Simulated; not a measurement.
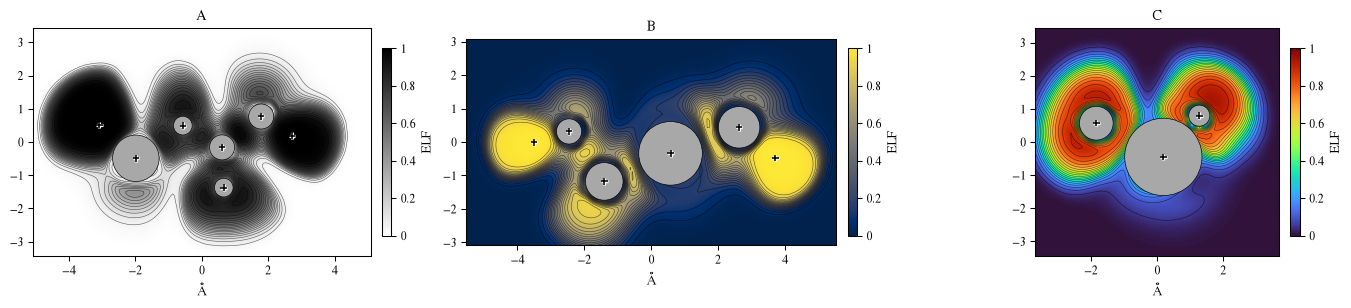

The ELF of 3 systems, each on a plane through atoms (crosses mark nuclei in the plane; grey discs cover the cores).

All numbers below come from RKS PBE0-D4/def2-TZVP.

System 1: Cl3NW (WNCl3), the plane of atoms N2, W1 and Cl5. Geometry: PBE0-D4/def2-SVP; core potentials replace the inner electrons of W.

```yaml
atoms:
  - { symbol: W, position_ang: [0.0001, -0.0001, 0.0072] }
  - { symbol: N, position_ang: [0.0074, -0.0136, 1.6588] }
  - { symbol: Cl, position_ang: [2.1914, 0.0091, -0.5652] }
  - { symbol: Cl, position_ang: [-1.1032, 1.9022, -0.5348] }
  - { symbol: Cl, position_ang: [-1.0957, -1.8976, -0.5660] }
```

System 2: CH6CuPS (Cu(PH3)(SMe)), the plane of atoms Cu1, P2 and H4. Geometry: PBE0-D4/def2-SVP.

```
atom    x (Å)    y (Å)    z (Å)
  Cu   0.3145  -0.7147   0.1917
   P   0.3220  -0.7516   2.3838
   H   1.0302   0.2415   3.1110
   H   0.8555  -1.8885   3.0449
   H  -0.9009  -0.6708   3.1012
   S   0.3356  -0.7530  -1.9578
   C  -0.3765   0.8764  -2.3814
   H  -1.4025   0.9984  -2.0024
   H  -0.4154   0.9506  -3.4787
   H   0.2376   1.7118  -2.0122
```

System 3: C2H6O2Si, the plane of atoms C3, C4 and H6. Geometry: r2SCAN-D4/def2-SVP; not at a stationary point (largest force 0.7 eV/Å).

```yaml
atoms:
  - { symbol: Si, position_ang: [-0.3222, -0.6228, -1.8791] }
  - { symbol: O, position_ang: [-0.3369, -0.6095, -0.1572] }
  - { symbol: C, position_ang: [0.2443, 0.4563, 0.4333] }
  - { symbol: C, position_ang: [0.1909, 0.3870, 1.9298] }
  - { symbol: O, position_ang: [0.7441, 1.3460, -0.2189] }
  - { symbol: H, position_ang: [0.6548, 1.2800, 2.3640] }
  - { symbol: H, position_ang: [0.7114, -0.5194, 2.2747] }
  - { symbol: H, position_ang: [-0.8553, 0.2980, 2.2593] }
  - { symbol: H, position_ang: [1.0729, -0.6572, -2.3896] }
  - { symbol: H, position_ang: [-1.0819, 0.5356, -2.4165] }
  - { symbol: H, position_ang: [-1.0221, -1.8940, -2.1997] }
```

Q: Match each panel to its system.

A: Panel A is system 3, C2H6O2Si: the plane holds Si, O, C and H. C–O (1.21 Å): the ELF peaks at about 0.85 between the atoms: a short, multiple covalent bond. Panel B is system 2, CH6CuPS: the plane holds Cu, P, H, S and C. C–S (1.83 Å): the ELF peaks at about 0.90 between the atoms (a covalent bond). Panel C is system 1, Cl3NW: the plane holds W, N and Cl. W–N (1.65 Å): the ELF peaks at about 0.75 in the valence shell of N, 0.6 Å from its nucleus, and is about 0.45 at the midpoint.

Run times: 3 timed runs behind this (PBE0-D4/def2-TZVP single point; inputs of 5 to 11 atoms) took 2.4 to 2.8 s of wall time each, on 4 threads of Arm Neoverse V2. Launch command: `dft run in.yaml --threads 4 --pin off --events-out ev --progress --plain --max-ram 3916MiB`. The hosts were shared with other jobs. The program was a development build.
